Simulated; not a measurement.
# How fast states decay through InGaAsP, part 3 of 3

Wanted: the relaxed cell of InGaAsP, its band edges and its decay constants. It is built by putting P for part of the As in the InGaAs2 structure of space group P-4m2, with the volume rescaled by atomic radii. The parent structure comes from the Materials Project.

LDA DFT, plane waves, PAW files (the session's first sound run).

So far, gap on the k-mesh (eV): step 3 (band edges, LDA) 0.302; step 6 (LDA norm-conserving, cutoff 1088.46 eV) 0.302.

The structure was built from a prototype and need not be the compound's stable phase.

## Step 7: Complex bands at another level, cutoff 1088.46 eV

This step: LDA DFT, plane waves, norm-conserving files; complex bands by layer matching along the plane's normal.

The complex bands at that level, over its own gap, at (0, 0) and (0.5, 0).

Contents of input.yaml:

```yaml
crystal:
  lattice:
    - [5.73211043, 0.0, 0.0]
    - [0.0, 4.042490583, 0.0]
    - [0.0, 0.0, 4.016258702]
  atoms:
    - { symbol: In, position: [0.5088941575, 0.0, 0.0] }
    - { symbol: Ga, position: [0.992324434, 0.5, 0.5] }
    - { symbol: P, position: [0.7699133731, 0.5, 0.0] }
    - { symbol: As, position: [0.2288680353, 0.0, 0.5] }
kpoints:
  mp_grid: { grid: [4, 6, 6] }
scf:
  occupations: { method: fixed }
hamiltonian:
  xc: lda
  pseudopotentials: { kind: nc }
output:
  eigenvalues: true
  transmission:
    leads: [[0, 0]]
    kpoints: [[0.0, 0.0], [0.5, 0.0]]
    e_range: [-1.0, 1.3]
    de: 0.05
```

Launch:

```bash
$ dft run input.yaml --threads 2 --pin off --max-ram 4096MiB --backend cpu --events-out ev --progress --plain --runs-dir out
```

Numbers of over 12 decimals in the logs are rounded to 6 here.

Output:

```text
[...]
Crystal: 4 atoms, lattice volume = 93.065 Å³
Basis set: ecut = 1088.45545 eV, 7599 PW (Γ)
Bands: 28, of which v1, the nominal top of the filled ones, is band 23 counted from 1 (22 counted from 0)
Symmetry: 4 space group operations
[...]
k-points: 48 of 144 (time reversal used)
[...]
SCF iter   1: F=—  HF=-6955.082477 eV  |F-HF|=—  |Δ(HF+E_count)|=         —  Δρ=3.51e-2  dr2=1.28e0  ethr=3.10e-3  ⟨swp⟩=5.1  Hψ=5028  notcnv=0  defer=133
[...]
SCF iter   7: F=-6954.687217 eV  HF=-6954.687217 eV  |F-HF|=2.14e-8  |Δ(HF+E_count)|=   1.64e-7  Δρ=1.04e-5  dr2=7.15e-8  ethr=2.17e-10  ⟨swp⟩=15.2  Hψ=9436  notcnv=0
SCF 1 converged in 7 iterations: F = -6954.687217 eV  dr2 = 7.15e-8
transmission: 8 of 16 steps passed
transmission: 16 of 16 steps passed
SCF converged after 7 iterations
Free energy (F): -6954.687217 eV
[...]
Internal energy: -6954.687217 eV  (E = F + TS)
E sigma→0 (E₀):  -6954.687217 eV
Fermi energy:    8.139702 eV
[...]
--- Band table (eV; the first three rows and the last of 48) ---
  k-point 0: bands = [... 19 lower, 5.3453, 7.8411, 7.9989, 8.1397, 8.4422, 9.5386, 9.8287, 11.8516, ... 1 higher]
  k-point 1: bands = [... 19 lower, 5.5360, 6.2590, 7.3449, 7.8843, 9.5839, 9.9364, 11.0314, 11.8774, ... 1 higher]
  k-point 2: bands = [... 19 lower, 4.4603, 6.0250, 6.0641, 7.4824, 10.0600, 10.7424, 12.3157, 12.6413, ... 1 higher]
  k-point 47: bands = [... 19 lower, 4.5528, 4.6852, 4.7157, 4.7308, 12.3940, 12.4375, 12.4427, 12.5272, ... 1 higher]
--- Transmission ---
  basis      : 523 plane waves across, 8 finite elements along
  points     : 2, as listed
[...]
channels       : 0.000000e0 a spin
[...]
slowest decay  : 0.0220 /Å at (0.0000, 0.0000)
```

Elapsed: 2.3 min, on 2 threads of Intel Xeon Platinum 8375C at 2.90GHz (Ice Lake), shared host; peak memory 2.3 GiB.

Numbers from this step:

| Property | Result |
| --- | --- |
| decay constant at the filling level, zone centre | 0.02201 Å⁻¹ |
| decay constant at the filling level, slowest listed point | 0.022 Å⁻¹ |

K parallel (0, 0); values up to 1.5 1/Å, a degenerate pair printed once or twice; energies at which all values exceed this have no row. Im kz of the slowest decaying states against energy, zero at the highest filled level on the SCF mesh:

```tsv
energy (eV)	decay 1 (Å⁻¹)	decay 2 (Å⁻¹)	decay 3 (Å⁻¹)	decay 4 (Å⁻¹)
-1.0000	0.196	0.810	0.925	0.979
-0.7500	0.191	0.767	0.891	0.932
-0.5000	0.178	0.719	0.855	0.877
-0.2500	0.118	0.666	0.805	0.819
0.0000	0.00113	0.173	0.323	0.605
0.2500	0.0168	0.205	0.532	0.569
0.5000	0.210	0.266	0.429	0.602
0.7500	0.170	0.338	0.622	0.655
1.0000	0.142	0.308	0.607	0.635
1.2500	0.104	0.255	0.556	0.642
```

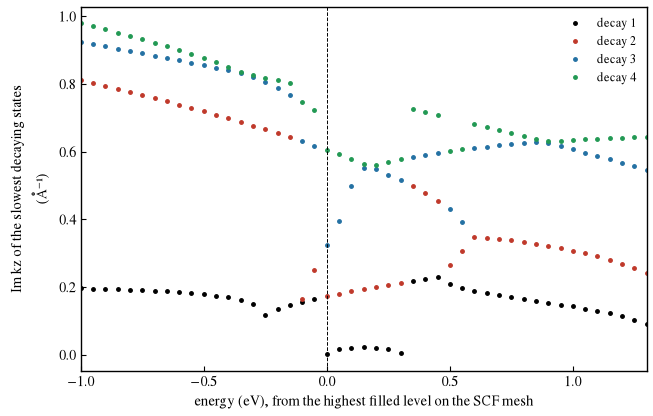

Im kz of the slowest decaying states against energy.

K parallel (0, 0). Table of Re kz of states that move upwards by energy, zero at the highest filled level on the SCF mesh:

```tsv
energy (eV)	channel 1 (Å⁻¹)	channel 2 (Å⁻¹)	channel 3 (Å⁻¹)
-1.000	-0.663	-0.308	-0.151
-0.800	-0.584	-0.262	-0.125
-0.600	-0.494	-0.208	-0.0990
-0.400	-0.381	-0.130	-0.0714
-0.200	-0.190	-0.0450	-
0.000	-	-	-
0.200	-	-	-
0.400	0.0295	-	-
0.600	0.0646	-	-
0.800	0.0988	-	-
1.000	0.135	-	-
1.200	0.176	-	-
```

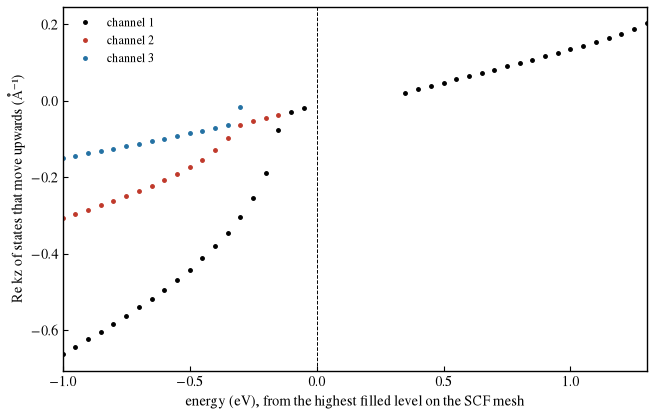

Re kz of states that move upwards, plotted against energy.

K parallel (0.5, 0); values up to 1.5 1/Å, a degenerate pair printed once or twice; energies at which all values exceed this have no row. The Im kz of the slowest decaying states by energy, zero at the highest filled level on the SCF mesh:

```tsv
energy (eV)	decay 1 (Å⁻¹)	decay 2 (Å⁻¹)	decay 3 (Å⁻¹)	decay 4 (Å⁻¹)
-1.0000	0.107	0.157	0.252	0.273
-0.7500	0.152	0.191	0.209	0.249
-0.5000	0.177	0.203	0.232	0.245
-0.2500	0.191	0.202	0.238	0.242
0.0000	0.188	0.2	0.229	0.241
0.2500	0.159	0.204	0.217	0.231
0.5000	0.106	0.202	0.204	0.211
0.7500	0.181	0.183	0.199	0.514
1.0000	0.133	0.160	0.191	0.515
1.2500	0.128	0.178	0.513	0.741
```

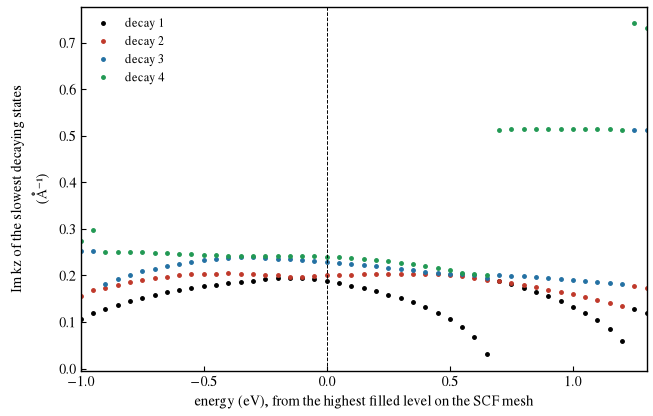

Im kz of the slowest decaying states, plotted against energy.

At the listed wavevectors the last open channel is at -0.05 eV and the next at +0.35 eV on the grid. At +0.15 eV, the grid energy nearest the filling level (the middle of the gap on the SCF mesh), the slowest state at the listed wavevectors decays with κ = 0.022 Å⁻¹, its amplitude falling by e over 45 Å; the first such run, plane (010), gave 0.022 Å⁻¹.

## Step 8: A repeat with changed settings

This step: LDA DFT, plane waves, PAW files; complex bands by layer matching along the plane's normal; changed: output.transmission.e_range = [0, 2], output.transmission.de = 0.02.

This run repeats an earlier one, its twin (the complex run, plane (010)), with two settings changed (output.transmission.e_range, output.transmission.de; files written aside). It is meant to test what the energy window and step decide. Where the input is shown as a difference, that is against the step before, not the twin.

input.yaml, as its differences from that of step 7:

```diff
@@ -16,3 +16,2 @@
   xc: lda
-  pseudopotentials: { kind: nc }
 output:
@@ -22,3 +21,3 @@
     kpoints: [[0.0, 0.0], [0.5, 0.0]]
-    e_range: [-1.0, 1.3]
-    de: 0.05
+    e_range: [0, 2]
+    de: 0.02
```

Output:

```text
[...]
Crystal: 4 atoms, lattice volume = 93.065 Å³
Basis set: ecut = 420 eV, 1851 PW (Γ)
Bands: 28, of which v1, the nominal top of the filled ones, is band 23 counted from 1 (22 counted from 0)
Symmetry: 4 space group operations
[...]
k-points: 48 of 144 (time reversal used)
[...]
SCF iter   1: F=—  HF=-14664.816793 eV  |F-HF|=—  |Δ(HF+E_count)|=         —  Δρ=6.82e-3  dr2=3.94e-2  ethr=1.77e-3  ⟨swp⟩=5.5  Hψ=5256  notcnv=0  defer=131
[...]
SCF iter   7: F=-14664.802019 eV  HF=-14664.802019 eV  |F-HF|=3.82e-8  |Δ(HF+E_count)|=   1.11e-7  Δρ=6.21e-6  dr2=4.54e-8  ethr=2.17e-10  ⟨swp⟩=10.8  Hψ=6639  notcnv=0
SCF 1 converged in 7 iterations: F = -14664.802019 eV  dr2 = 4.54e-8
[...]
transmission: 5 of 10 steps passed
transmission: 10 of 10 steps passed
SCF converged after 7 iterations
Free energy (F): -14664.802019 eV
[...]
Internal energy: -14664.802019 eV  (E = F + TS)
E sigma→0 (E₀):  -14664.802019 eV
Fermi energy:    7.765185 eV
[...]
--- Band table (eV; the first three rows and the last of 48) ---
  k-point 0: bands = [... 19 lower, 4.9695, 7.4668, 7.6263, 7.7652, 8.0675, 9.1592, 9.4498, 11.4710, ... 1 higher]
  k-point 1: bands = [... 19 lower, 5.1603, 5.8863, 6.9709, 7.5114, 9.2066, 9.5579, 10.6510, 11.4955, ... 1 higher]
  k-point 2: bands = [... 19 lower, 4.0878, 5.6499, 5.6889, 7.1089, 9.6815, 10.3641, 11.9361, 12.2583, ... 1 higher]
  k-point 47: bands = [... 19 lower, 4.1782, 4.3087, 4.3398, 4.3545, 12.0122, 12.0528, 12.0622, 12.1514, ... 1 higher]
--- Transmission ---
  basis      : 203 plane waves across, 5 finite elements along
  points     : 2, as listed
[...]
channels       : 0.000000e0 a spin
[...]
slowest decay  : 0.0220 /Å at (0.0000, 0.0000)
```

Run time: 39 s. Hardware: 2 threads; peak memory 0.76 GiB.

Numbers from this step:

- free energy: -14664.8020 eV
- Fermi energy: 7.765 eV
- gap on the k-mesh: 0.3023 eV
- decay constant at the filling level, zone centre: 0.022 Å⁻¹

K parallel (0, 0); values up to 1.5 1/Å, a degenerate pair printed once or twice; energies at which all values exceed this have no row. Table of Im kz of the slowest decaying states by energy, zero at the highest filled level on the SCF mesh:

```tsv
energy (eV)	decay 1 (Å⁻¹)	decay 2 (Å⁻¹)	decay 3 (Å⁻¹)	decay 4 (Å⁻¹)
0.000	0.00101	0.173	0.320	0.604
0.200	0.0209	0.199	0.547	0.560
0.400	0.222	0.476	0.591	0.715
0.600	0.188	0.347	0.611	0.680
0.800	0.164	0.332	0.625	0.644
1.000	0.142	0.306	0.605	0.635
1.200	0.113	0.267	0.565	0.641
1.400	0.204	0.523	0.645	0.679
1.600	0.0729	0.291	0.479	0.621
1.800	0.357	0.435	0.549	0.645
2.000	0.392	0.440	0.643	0.702
```

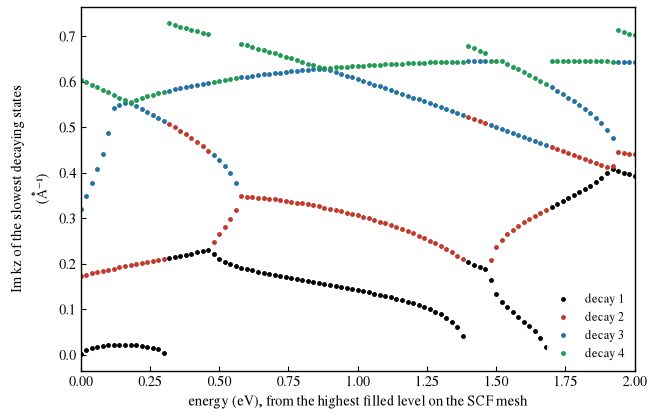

Im kz of the slowest decaying states against energy.

K parallel (0, 0). Table of Re kz of states that move upwards by energy, zero at the highest filled level on the SCF mesh:

```tsv
energy (eV)	channel 1 (Å⁻¹)	channel 2 (Å⁻¹)	channel 3 (Å⁻¹)
0.200	-	-	-
0.400	0.0296	-	-
0.600	0.0647	-	-
0.800	0.0989	-	-
1.000	0.135	-	-
1.200	0.176	-	-
1.400	0.0283	0.240	-
1.600	0.200	0.355	-
1.800	0.0790	0.263	0.464
2.000	0.129	0.320	0.563
```

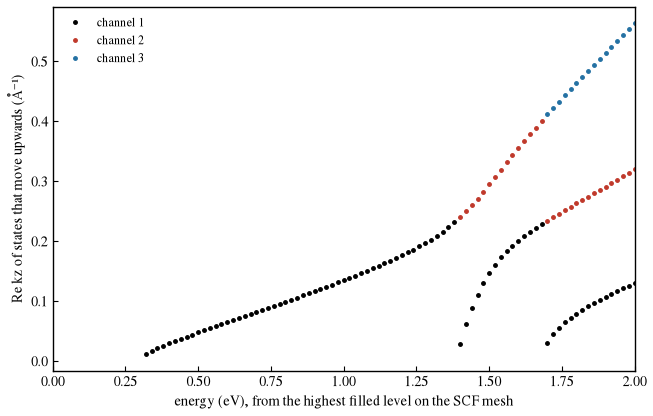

Re kz of states that move upwards against energy.

K parallel (0.5, 0); values up to 1.5 1/Å, a degenerate pair printed once or twice; energies at which all values exceed this have no row. Im kz of the slowest decaying states against energy, zero at the highest filled level on the SCF mesh:

```tsv
energy (eV)	decay 1 (Å⁻¹)	decay 2 (Å⁻¹)	decay 3 (Å⁻¹)	decay 4 (Å⁻¹)
0.000	0.187	0.200	0.228	0.241
0.200	0.166	0.203	0.219	0.233
0.400	0.131	0.204	0.208	0.220
0.600	0.0662	0.194	0.201	0.202
0.800	0.173	0.178	0.198	0.514
1.000	0.133	0.159	0.191	0.515
1.200	0.0580	0.134	0.180	0.513
1.400	0.100	0.165	0.509	0.707
1.600	0.0367	0.143	0.504	0.661
1.800	0.104	0.496	0.610	0.710
2.000	0.487	0.552	0.668	1.33
```

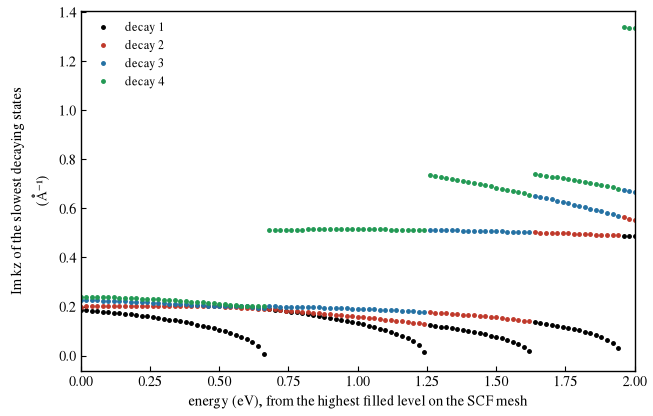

Im kz of the slowest decaying states against energy.

K parallel (0.5, 0). Table of Re kz of states that move upwards by energy, zero at the highest filled level on the SCF mesh:

```tsv
energy (eV)	channel 1 (Å⁻¹)	channel 2 (Å⁻¹)	channel 3 (Å⁻¹)	channel 4 (Å⁻¹)
0.5000	-	-	-	-
0.7400	-0.704	-	-	-
1.0000	-0.611	-	-	-
1.2400	-0.547	-	-	-
1.5000	-0.634	-0.481	-	-
1.7400	-0.567	-0.417	0.0731	-
2.0000	-0.504	-0.326	0.0694	0.144
```

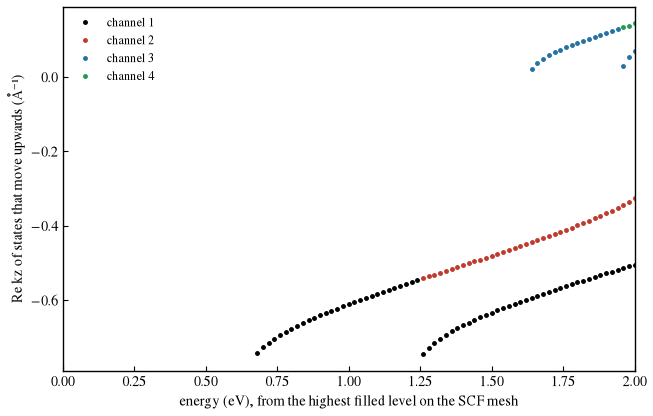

Re kz of states that move upwards against energy.

The least decay constant is 0.022 Å⁻¹ against 0.022 Å⁻¹ in the twin: no change within 1 %.

## Step 9: The same cell, other settings: output.transmission.temperature = 77.0

This step: LDA DFT, plane waves, PAW files; complex bands by layer matching along the plane's normal; changed: output.transmission.temperature = 77.0.

This run repeats an earlier one, its twin (the complex run, plane (010)), with one setting changed (output.transmission.temperature; files written aside). It is meant to test how the leads' temperature enters. Where the input is shown as a difference, that is against the step before, not the twin.

input.yaml, as its differences from that of step 8:

```diff
@@ -21,3 +21,4 @@
     kpoints: [[0.0, 0.0], [0.5, 0.0]]
-    e_range: [0, 2]
-    de: 0.02
+    e_range: [-1.0, 1.3]
+    de: 0.05
+    temperature: 77.0
```

Output:

```text
[...]
Crystal: 4 atoms, lattice volume = 93.065 Å³
Basis set: ecut = 420 eV, 1851 PW (Γ)
Bands: 28, of which v1, the nominal top of the filled ones, is band 23 counted from 1 (22 counted from 0)
Symmetry: 4 space group operations
[...]
k-points: 48 of 144 (time reversal used)
[...]
SCF iter   1: F=—  HF=-14664.816793 eV  |F-HF|=—  |Δ(HF+E_count)|=         —  Δρ=6.82e-3  dr2=3.94e-2  ethr=1.77e-3  ⟨swp⟩=5.5  Hψ=5256  notcnv=0  defer=131
[...]
SCF iter   7: F=-14664.802019 eV  HF=-14664.802019 eV  |F-HF|=3.82e-8  |Δ(HF+E_count)|=   1.11e-7  Δρ=6.21e-6  dr2=4.54e-8  ethr=2.17e-10  ⟨swp⟩=10.8  Hψ=6639  notcnv=0
SCF 1 converged in 7 iterations: F = -14664.802019 eV  dr2 = 4.54e-8
[...]
transmission: 5 of 10 steps passed
transmission: 10 of 10 steps passed
SCF converged after 7 iterations
Free energy (F): -14664.802019 eV
[...]
Internal energy: -14664.802019 eV  (E = F + TS)
E sigma→0 (E₀):  -14664.802019 eV
Fermi energy:    7.765185 eV
[...]
--- Band table (eV; the first three rows and the last of 48) ---
  k-point 0: bands = [... 19 lower, 4.9695, 7.4668, 7.6263, 7.7652, 8.0675, 9.1592, 9.4498, 11.4710, ... 1 higher]
  k-point 1: bands = [... 19 lower, 5.1603, 5.8863, 6.9709, 7.5114, 9.2066, 9.5579, 10.6510, 11.4955, ... 1 higher]
  k-point 2: bands = [... 19 lower, 4.0878, 5.6499, 5.6889, 7.1089, 9.6815, 10.3641, 11.9361, 12.2583, ... 1 higher]
  k-point 47: bands = [... 19 lower, 4.1782, 4.3087, 4.3398, 4.3545, 12.0122, 12.0528, 12.0622, 12.1514, ... 1 higher]
--- Transmission ---
  basis      : 203 plane waves across, 5 finite elements along
  points     : 2, as listed
[...]
channels       : 0.000000e0 a spin
[...]
slowest decay  : 0.0220 /Å at (0.0000, 0.0000)
```

The job ended after 21 s (2 threads; peak memory 0.65 GiB; 33 s of CPU time).

Numbers from this step:

```
decay constant at the filling level, zone centre : 0.02201 Å⁻¹
```

K parallel (0, 0); values up to 1.5 1/Å, a degenerate pair printed once or twice; energies at which all values exceed this have no row. The Im kz of the slowest decaying states by energy, zero at the highest filled level on the SCF mesh:

```tsv
energy (eV)	decay 1 (Å⁻¹)	decay 2 (Å⁻¹)	decay 3 (Å⁻¹)	decay 4 (Å⁻¹)
-1.0000	0.196	0.809	0.924	0.979
-0.7500	0.190	0.766	0.890	0.933
-0.5000	0.178	0.718	0.854	0.878
-0.2500	0.118	0.665	0.807	0.818
0.0000	0.00103	0.173	0.320	0.604
0.2500	0.0168	0.205	0.531	0.569
0.5000	0.210	0.266	0.427	0.602
0.7500	0.169	0.337	0.622	0.653
1.0000	0.142	0.306	0.605	0.635
1.2500	0.103	0.253	0.555	0.642
```

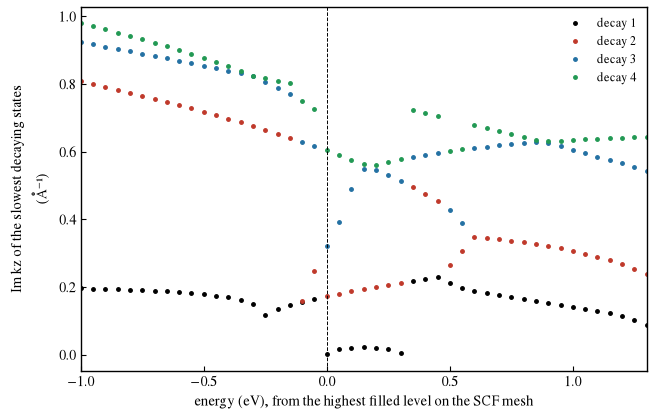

Im kz of the slowest decaying states, plotted against energy.

K parallel (0, 0). Table of Re kz of states that move upwards by energy, zero at the highest filled level on the SCF mesh:

```tsv
energy (eV)	channel 1 (Å⁻¹)	channel 2 (Å⁻¹)	channel 3 (Å⁻¹)
-1.0000	-0.664	-0.308	-0.151
-0.7500	-0.563	-0.250	-0.119
-0.5000	-0.442	-0.174	-0.0856
-0.2500	-0.257	-0.0531	-
0.0000	-	-	-
0.2500	-	-	-
0.5000	0.0476	-	-
0.7500	0.0903	-	-
1.0000	0.135	-	-
1.2500	0.189	-	-
```

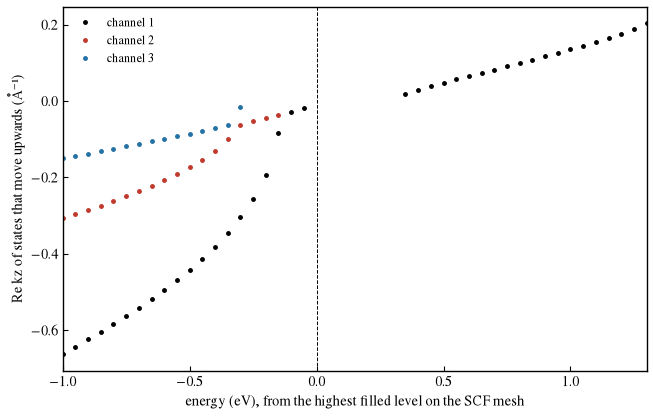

Re kz of states that move upwards, plotted against energy.

K parallel (0.5, 0); values up to 1.5 1/Å, a degenerate pair printed once or twice; energies at which all values exceed this have no row. Im kz of the slowest decaying states against energy, zero at the highest filled level on the SCF mesh:

```tsv
energy (eV)	decay 1 (Å⁻¹)	decay 2 (Å⁻¹)	decay 3 (Å⁻¹)	decay 4 (Å⁻¹)
-1.000	0.107	0.157	0.251	0.273
-0.800	0.146	0.185	0.202	0.250
-0.600	0.169	0.200	0.225	0.246
-0.400	0.184	0.204	0.238	0.242
-0.200	0.194	0.200	0.236	0.243
0.000	0.187	0.200	0.228	0.241
0.200	0.166	0.203	0.219	0.233
0.400	0.131	0.204	0.208	0.220
0.600	0.0662	0.194	0.201	0.202
0.800	0.173	0.178	0.198	0.514
1.000	0.133	0.159	0.191	0.515
1.200	0.0580	0.134	0.180	0.513
```

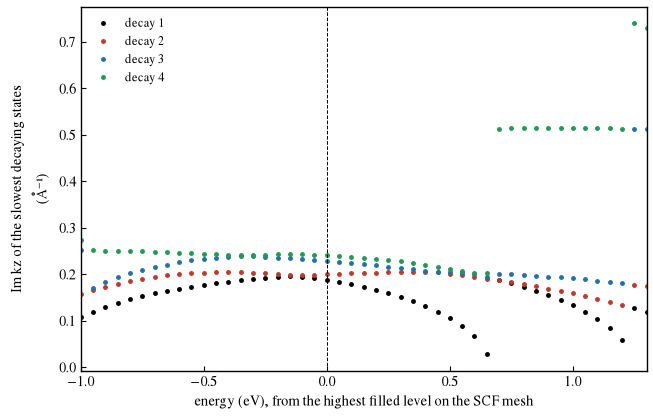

Im kz of the slowest decaying states against energy.

The temperature enters the conductance and not T(E) itself. No conductance was computed here for it to change.

## Step 10: Summary of results

| Item | Value |
| --- | --- |
| band gap | 0.302 eV |
| least decay constant at mid-gap, normal to (010) | 0.022 Å⁻¹ |
| least decay constant at mid-gap, normal to (100) | 0.0289 Å⁻¹ |
| least decay constant, norm-conserving files | 0.022 Å⁻¹ |

In words: With LDA, the slowest decay at the wavevectors tried is κ = 0.022 Å⁻¹, normal to (010). Through such a film the transmission near mid-gap falls as exp(−2κd), a factor of ten every 52 Å. The decay depends on direction: 1.3 times faster normal to (100). A free electron under a barrier of half the gap would need a mass of 0.012 mₑ to decay at this rate. With norm-conserving files the gap goes from 0.302 to 0.302 eV and the decay constant, over the first 2 listed wavevectors, from 0.022 to 0.022 Å⁻¹. The compound is made up by substitution; its stability against other phases and against distortions of the cell's symmetry was not tested. A semilocal functional narrows gaps, so real decay constants are likely larger.

[Logs are printed without paths, hosts, clocks, repeated set-up lines and the standing remarks that a program may print on its own settings, such as how far it seeks lower states.]

[Hosts, paths, dates, database ids (printed as entryN), source tags and the programs' standing remarks are cut or masked in the printed files.]

[New means built here by substitution; the compound itself may be known and measured.]
